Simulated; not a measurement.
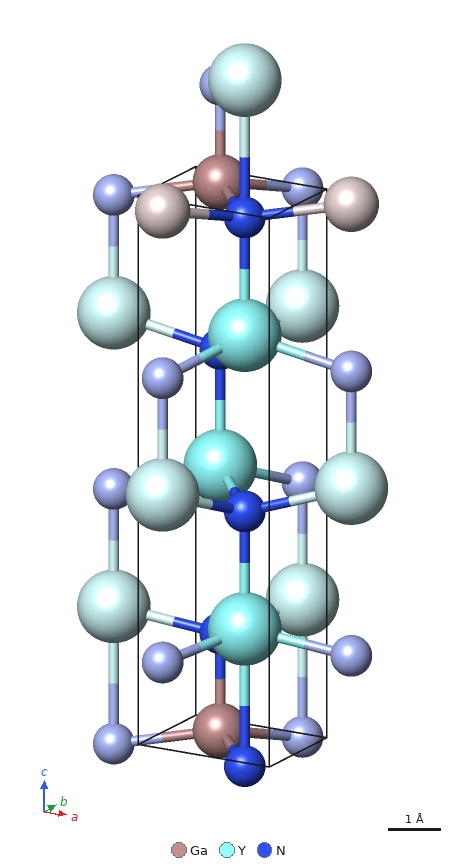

The figure gives a ball-and-stick picture of the atoms, viewed slightly off an axis. The conventional unit cell is outlined; an atom on or near a face, edge or corner is repeated at each equivalent position. Every bond is drawn to its end, so some atoms lie outside the box, in fainter colours.

Y$_{3}$GaN$_{4}$, space group P3m1 (No. 156), a = 3.751 Å, b = 3.751 Å, c = 10.781 Å, α = 90.00°, β = 90.00°, γ = 120.00°. Source of the structure: a structure type filled with these elements by a generator (whether the compound takes this form wasn't checked). Earlier steps of the study, as a rule a relaxation of our own, may have changed the cell and positions, so they can lie some per cent off the listed ones. It was run through an electronic-structure code as a DFT input.

This one geometry was computed with an electronic-structure code (DFT, plane waves, PAW) at five levels of theory: r2SCAN, PBE, HSE06, PBE0 and PBE with spin-orbit coupling. It was relaxed beforehand with r2SCAN.

Q: Which level gives the highest pressure at this volume, and what does that say about its equilibrium volume?

A: Highest: PBE (1.6 GPa) and PBE with spin-orbit coupling (1.6 GPa), which points to the largest equilibrium volume. Lowest, with the smallest volume: HSE06 (-1.0 GPa) and PBE0 (-1.0 GPa). Levels within 0.5 GPa of each other can't be told apart.

Q: How does the band gap change with the level of theory?

A: PBE with spin-orbit coupling: a gap of 0.89 eV, indirect; PBE: a gap of 0.90 eV, indirect; r2SCAN: a gap of 1.15 eV, indirect; HSE06: a gap of 1.80 eV, indirect; PBE0: a gap of 2.47 eV, indirect.

Q: Collect the results in a table.

A:
| level | cutoff (eV) | k-mesh of the run's cell | gap (eV) | pressure (GPa) |
| --- | --- | --- | --- | --- |
| r2SCAN | 500 | 12×12×4 | 1.15 | 0.0 |
| PBE | 420 | 12×12×4 | 0.90 | 1.6 |
| HSE06 | 420 | 6×6×2 | 1.80 | -1.0 |
| PBE0 | 420 | 6×6×2 | 2.47 | -1.0 |
| PBE with spin-orbit coupling | 420 | 12×12×4 | 0.89 | 1.6 |

Gaps are taken on the k-mesh, the band path or extra points of each run.

Time and hardware: 5 timed runs behind this (inputs of 8 atoms) took 15 s to 2 min of wall time each (median 79 s), on 4 threads of Arm Neoverse V2. Among them: PBE band structure, 15 s; r2SCAN single point, 19 s; PBE0 single point, 1.9 min; HSE06 single point, 2 min. Launch command: `dft run input.yaml --threads 4 --pin off --max-ram 6451MiB --backend cpu --events-out ev --progress --plain --runs-dir out`. This isn't a like-for-like benchmark. The hosts were shared, and the program was a development build.
